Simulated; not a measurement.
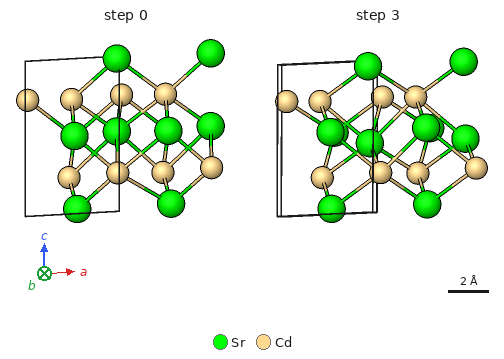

The structure of crystalline SrCd (a generated structure, set up in P1) (coarse preliminary run) before (left) and after (right) a relaxation, at one scale.

A ball-and-stick model of the cell of the calculation, reduced to other axes, repeated 2 × 1 × 1 with one cell outlined, seen along the b axis. Lengths and directions refer to the drawn axes.

Method: DFT PBE, scalar-relativistic, plane waves, PAW.

Input file:
```yaml
crystal:
  lattice:
    - [-0.107569661, 3.3441682436, 3.4711272926]
    - [6.9691950712, 3.2537928151, -3.5958911863]
    - [-6.9614729073, 3.4612099733, -3.3730297004]
  atoms:
    - { symbol: Sr, position: [-0.023973001, 0.0150243847, 0.024423628] }
    - { symbol: Sr, position: [0.5245385103, 0.4990201577, 0.0028534802] }
    - { symbol: Sr, position: [0.5534830748, 0.969845305, 0.5079367615] }
    - { symbol: Sr, position: [-0.0246429435, 0.4844326905, 0.4956091375] }
    - { symbol: Cd, position: [0.025636157, 0.251965362, 0.73572131] }
    - { symbol: Cd, position: [0.466319224, 0.7649414088, 0.758471329] }
    - { symbol: Cd, position: [0.4931830885, 0.2624595589, 0.2558861543] }
    - { symbol: Cd, position: [-0.0145441101, 0.7523111323, 0.2190981995] }
basis:
  ecutwfc: 420
kpoints:
  mp_grid: { grid: [4, 4, 4] }
hamiltonian:
  xc: pbe
scf:
  occupations: { method: gaussian, width: 0.2 }
  lower_state_search: "off"
output:
  forces: true
  stress: true
  eigenvalues: true
relax:
  adjacent_minimum: "off"
  f_tol: 0.025
  max_steps: 60
  cell: { stress_tol: 0.25 }
```

Command:
```bash
dft run input.yaml --threads 1 --pin off --max-ram 2048MiB --backend cpu --events-out ev --progress --plain --runs-dir out
```

What changed between the two?

Answer. The run was cut off at its time limit before the relaxation converged, so the last structure is only a point on the way. The energy falls by 86.0 meV per atom in 3 geometry steps. The largest force component goes from 0.57 to 0.28 eV/Å. Pressure: 0.04 GPa at the start and −0.09 GPa at the end. Sr4 moves most relative to the cell: 0.49 Å roughly along [−2 1 −3]. By element the largest moves are Sr 0.49 Å, Cd 0.48 Å. The volume changes by −5.6 %, with a 4.821 → 4.911 Å (+1.9 %), b 8.475 → 8.031 Å (−5.2 %), c 8.490 → 8.267 Å (−2.6 %), α 69.6° → 70.5°, β 86.7° → 86.6°, γ 89.1° → 86.3°. Near-neighbour distances that change, for instance: Sr3–Cd7 3.825 → 3.323 Å, Sr4–Cd8 3.791 → 3.388 Å, Sr2–Cd8 3.121 → 3.460 Å, Sr4–Cd7 3.170 → 3.463 Å. Bond angles that change, for instance: Cd5–Sr4–Cd7 87.4° → 63.5°, Cd5–Sr4–Cd8 175.1° → 153.3°, Sr1–Cd6–Sr2 94.4° → 115.9°. The space group stays P1 (No. 1).

Cost: the PBE cell relaxation behind this (8 atoms in its input) was stopped at its time limit after 5.3 min of wall time on one thread of Arm Neoverse V2, with a peak memory of 0.84 GiB. The host was shared, and the program was a development build.
